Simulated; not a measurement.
# A defect in a wire: armchair graphene nanoribbon (N = 8, H edges), Mn in place of one C, part 2 of 4

Aim: how much does this defect scatter, and at which energies?

DFT PBE, plane waves, PAW; relaxation of a wire's period (the session's first sound run).

So far. Step 2 (The relaxed wire): The cell's length comes to 4.296 Å with spin left out.

### 3. The wire at its relaxed period

This step: DFT PBE, plane waves, PAW; channels and complex bands of a perfect wire.

At the relaxed period the Bloch states of the perfect wire are found at each energy: those that move forward count the open channels, and those that decay describe how a disturbance dies away inside the wire itself. An energy step of 0.035 eV is under the 0.039 eV that the program asks for its thermal average at 300 K.

File input.yaml:

```yaml
crystal:
  lattice:
    - [17.462, 0.0, 0.0]
    - [0.0, 7.0, 0.0]
    - [0.0, 0.0, 4.2959852446]
  atoms:
    - { symbol: C, position: [0.254433467, 0.5, 0.007218389] }
    - { symbol: C, position: [0.393956977, 0.5, 0.999879906] }
    - { symbol: C, position: [0.535233135, 0.5, 0.000615228] }
    - { symbol: C, position: [0.676546807, 0.5, 0.999381715] }
    - { symbol: C, position: [0.254433467, 0.5, 0.326114945] }
    - { symbol: C, position: [0.393956977, 0.5, 0.333453428] }
    - { symbol: C, position: [0.535233135, 0.5, 0.332718106] }
    - { symbol: C, position: [0.676546807, 0.5, 0.333951618] }
    - { symbol: H, position: [0.800420739, 0.5, 0.387504248] }
    - { symbol: H, position: [0.199555602, 0.5, 0.445829085] }
    - { symbol: C, position: [0.323429535, 0.5, 0.499381715] }
    - { symbol: C, position: [0.464743207, 0.5, 0.500615228] }
    - { symbol: C, position: [0.606019364, 0.5, 0.499879906] }
    - { symbol: C, position: [0.745542874, 0.5, 0.507218389] }
    - { symbol: C, position: [0.323429535, 0.5, 0.833951618] }
    - { symbol: C, position: [0.464743207, 0.5, 0.832718106] }
    - { symbol: C, position: [0.606019364, 0.5, 0.833453428] }
    - { symbol: C, position: [0.745542874, 0.5, 0.826114945] }
    - { symbol: H, position: [0.199555602, 0.5, 0.887504248] }
    - { symbol: H, position: [0.800420739, 0.5, 0.945829085] }
kpoints:
  mp_grid: { grid: [1, 1, 19] }
scf:
  occupations: { method: fermi_dirac, width: 0.05 }
hamiltonian:
  xc: pbe
output:
  transmission:
    e_range: [-1.5, 1.5]
    de: 0.035
    kmesh: [1, 1]
    reduced_basis: true
    leads: [[0, 0]]
```

Command:

```console
dft run input.yaml --threads 16 --pin off --max-ram 61440MiB --backend cuda --events-out ev --progress --plain --runs-dir out --max-vram 78GiB
```

Numbers of over 12 decimals in the logs are rounded to 6 here.

What it wrote:

```text
[...]
GPU FFT provider: cuFFT
GPU libraries: cuBLAS 13.8.1, cuFFT 12.4.0, cuSOLVER 12.3.2
[...]
Crystal: 20 atoms, lattice volume = 525.115 Å³
Basis set: ecut = 420 eV, 10295 PW (Γ)
Bands: 54, of which v1, the nominal top of the filled ones, is band 34 counted from 1 (33 counted from 0)
Symmetry: 8 space group operations
[...]
k-points: 10 of 19
[...]
GPU buffer pool allocated for 172800 grid points (all kernels)
[...]
SCF iter   1: F=—  HF=-4078.275775 eV  |F-HF|=—  |Δ(HF+E_count)|=         —  Δρ=2.46e-3  dr2=1.17e-1  ethr=1.77e-3  ⟨swp⟩=10.1  Hψ=3247  notcnv=0  defer=84
[...]
SCF iter   8: F=-4078.251598 eV  HF=-4078.251598 eV  |F-HF|=1.21e-8  |Δ(HF+E_count)|=   1.15e-7  Δρ=2.35e-6  dr2=2.83e-8  ethr=1.47e-10  ⟨swp⟩=29.6  Hψ=3661  notcnv=0
the search or the solves at the SCF's close seem to have found levels that the self-consistency loop had missed (the run counts 1). By its estimate they hold under 1e-12 electrons; where the run keeps them, the occupations were computed again with them
SCF 1 converged in 8 iterations: F = -4078.251598 eV  dr2 = 2.83e-8
[...]
transmission: 6 of 6 steps passed
[...]
Second SCF, for the conductance: iteration 1, dr2 4.297e-7 eV
Second SCF, for the conductance: iteration 2, dr2 6.934e-8 eV
Second SCF, for the conductance: iteration 3, dr2 1.865e-8 eV
transmission: 6 of 6 steps passed
SCF converged after 8 iterations
Free energy (F): -4078.251598 eV
[...]
Internal energy: -4078.248839 eV  (E = F + TS)
E sigma→0 (E₀):  -4078.250218 eV
Entropy (-TS):   -0.002759 eV (-0.138 meV/atom)
Fermi energy:    -0.805472 eV
[...]
--- Band table (eV; the first three rows and the last of 10) ---
  k-point 0: bands = [... 30 lower, -2.8645, -2.6767, -2.0432, -0.9333, -0.6776, 0.3064, 0.7949, 1.1544, ... 16 higher]
  k-point 1: bands = [... 30 lower, -2.9718, -2.6821, -2.1740, -1.2423, -0.3760, 0.4480, 0.9241, 1.1370, ... 16 higher]
  k-point 2: bands = [... 30 lower, -3.2553, -2.7047, -2.4922, -1.6547, 0.0149, 0.8023, 1.0903, 1.2723, ... 16 higher]
  k-point 9: bands = [... 30 lower, -4.6939, -4.3944, -3.5068, -3.3438, 1.2022, 1.3898, 2.6657, 3.0454, ... 16 higher]
--- Transmission ---
  basis      : 1077 plane waves across, 6 finite elements along
  points     : 1, standing for a mesh of 1 x 1
  on the GPU : 1 of these points
  filling    : by a second SCF (3 iterations) under fermi_dirac of width 0.025852 eV on a mesh of 1 x 1 x 74, whose Fermi level is -0.805429 eV
  energies   : 86 from -1.500000 to 1.475000 eV about the Fermi level, 0.035000 eV apart; the leads are filled to 0.000000 eV, and channels, transmission and decay are at 0.005000 eV
  crystal 0  : C16H4, at the sites [0, 0], period 4.2960 Å: whole cells are its period
    offset         : up to 0.0000 Å between an atom of the period and one for which it stands
    filled         : 0.8 meV over the level at which it is neutral
    channels       : 0.000000e0 a spin
    conductance    : 8.9861e11 S/m² at 300 K; may be off by some 0.0 % by where its bands' edges are placed, 0.0 % from the distance to neutral
    slowest decay  : 0.0237 /Å at (0.0000, 0.0000)
```

Elapsed: 2.5 min, on 1 × NVIDIA GB200 with 16 threads of Arm Neoverse V2, shared host; peak memory 14 GiB.

Numbers from this step:

- channels of the lower lead: 0
- conductance of the lead as this run defines it: 0.01418 G₀
- slowest decay in the lead, at its filling level: 0.0237 Å⁻¹
- band gap on the path through both edges: 0.2557 eV

Open channels of the lead, one spin against energy, zero at the Fermi level:

```
energy (eV)  open channels of the lead, one spin
     -1.395                                    2
     -1.185                                    1
     -1.010                                    1
     -0.800                                    1
     -0.590                                    1
     -0.415                                    1
     -0.205                                    1
      0.005                                    0
      0.215                                    1
      0.390                                    1
      0.600                                    1
      0.810                                    1
      0.985                                    1
      1.195                                    2
      1.405                                    2
```

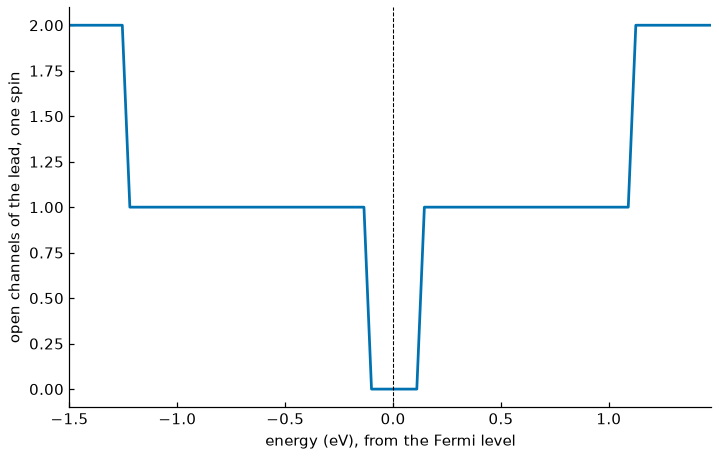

Open channels of the lead, one spin, plotted against energy.

The slowest values at each energy, most degenerate partners merged, listed up to 1.5 1/Å. The Im kz of the slowest decaying states by energy, zero at the Fermi level:

```
energy (eV)  decay 1 (Å⁻¹)  decay 2 (Å⁻¹)  decay 3 (Å⁻¹)  decay 4 (Å⁻¹)
    -1.5000          0.156          0.437          0.446          0.454
    -1.2550          0.178          0.452          0.465          0.485
    -1.0100         0.0931          0.193          0.464          0.481
    -0.7650          0.125          0.203          0.475          0.494
    -0.4850          0.145          0.208          0.486          0.505
    -0.2400          0.153          0.209          0.493          0.498
     0.0050         0.0237          0.154          0.206          0.484
     0.2500          0.148          0.200          0.466          0.505
     0.4950          0.135          0.189          0.442          0.509
     0.7400          0.111          0.174          0.410          0.512
     0.9850         0.0688          0.152          0.370          0.513
     1.2650          0.117          0.307          0.513          0.531
```

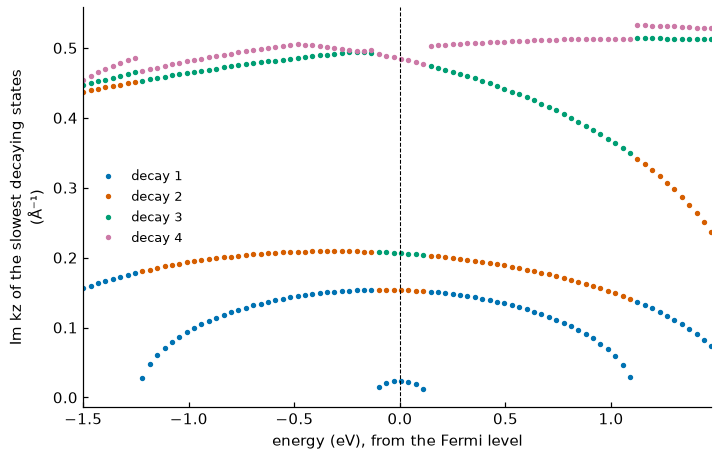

Im kz of the slowest decaying states, plotted against energy.

By hand: the program gives 8.9861 × 10^11 S/m² over the cell's cross-section of 122.23 Å² = 1.222 × 10^-18 m², so one cell conducts 1.098 × 10^-6 S. Divided by G0 = 2e²/h = 7.748 × 10^-5 S this is 0.0142 G0, a resistance of 910 kΩ.

At the computed energy nearest the Fermi level there are 0 channels a spin, and the thermal average gives 0.0142 G₀; the gap is 0.26 eV.

(Part 2 of 4 ends here.)

[Logs are printed without paths, hosts, clocks, repeated set-up lines and the standing remarks that a program may print on its own settings, such as how far it seeks lower states.]

[Hosts, paths, dates, database ids (printed as entryN), source tags and the programs' standing remarks are cut or masked in the printed files.]
